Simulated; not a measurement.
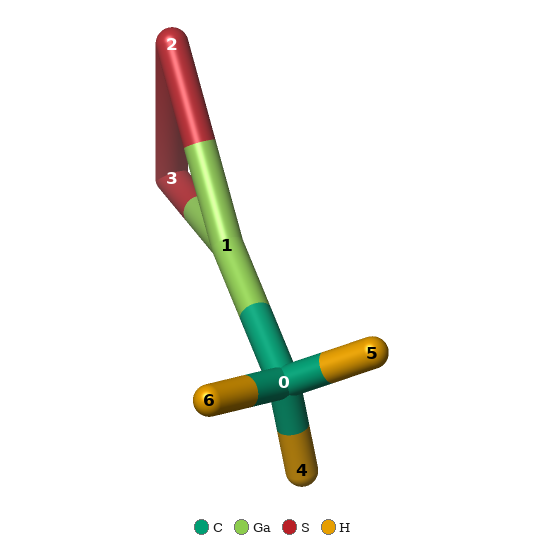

The structure as it stands in the input. Atoms are numbered from 0, in the order of the input.

The calculation was set up as follows.

```yaml
crystal:
  periodic: [false, false, false]
  atoms:
    - {symbol: C, position_ang: [-0.621455, 0.929838, -0.426690]}
    - {symbol: Ga, position_ang: [0.375550, -0.583981, 0.242035]}
    - {symbol: S, position_ang: [2.067910, -1.348362, 1.376296]}
    - {symbol: S, position_ang: [0.647450, -2.734237, 0.415687]}
    - {symbol: H, position_ang: [-1.518570, 0.596338, -0.946209]}
    - {symbol: H, position_ang: [-0.898423, 1.576053, 0.406901]}
    - {symbol: H, position_ang: [0.008638, 1.496251, -1.113722]}
basis:
  gaussian: {orbitals: "6-31G*"}
hamiltonian: {xc: {name: BLYP}, dispersion: d3bjatm}
md: {timestep: 1 fs, n_steps: 50, ensemble: nve, temperature: 300, initial_velocities: maxwell_boltzmann, seed: 166}
```

It was started with:

```sh
dft run in.yaml --threads 2 --pin off --events-out ev --progress --plain --max-ram 4352MiB
```

What the program printed (its end):

```
mean field -75128.33025382 eV, -2760.9152130168 hartree, gradient 2.3e-5 eV, S^2 0.000000; 1 other end points of the search recorded, 0 dependent functions left out
the calculation of the forces begins
reference -75128.33059333 eV, -2760.9152254933 hartree; 36, 36 occupied and 58, 58 virtual orbitals, 1111 factors
md step    50: t =    50.00 fs  T =   215.0 K  F+E_penalty+E_count = -75128.70512352 eV  E_kin = 0.138983 eV  conserved = -75128.56614085 eV  (31 SCF iters, 3 dispersion substeps)
Total energy: -75128.70546303 eV, -2760.9290017006 hartree
Atom 0 at    -0.846971     0.885955    -0.358779 Å, force     0.183936     0.358236     0.663345 eV/Å
Atom 1 at     0.446698    -0.534931     0.173837 Å, force     0.045568    -0.945050     0.227603 eV/Å
Atom 2 at     2.140346    -1.343349     1.473047 Å, force    -0.803976    -0.057678    -0.641631 eV/Å
Atom 3 at     0.530174    -2.824836     0.425019 Å, force     0.417853     0.965679     0.159315 eV/Å
Atom 4 at    -1.631771     0.592816    -1.082103 Å, force     0.352376    -0.098047     0.233708 eV/Å
Atom 5 at    -1.280391     1.138079     0.636942 Å, force    -0.180873    -0.126839    -0.393100 eV/Å
Atom 6 at    -0.304106     1.790021    -0.673861 Å, force    -0.014885    -0.096301    -0.249240 eV/Å
Dipole moment:    -0.451436     0.788519    -0.333658 e Å
```

The calculation finished and met its thresholds.

Timing: the calculation behind this (7 atoms in its input) took 95 s (wall time) on 2 threads of Arm Neoverse V1. The host was shared with other jobs. The program was a development build.
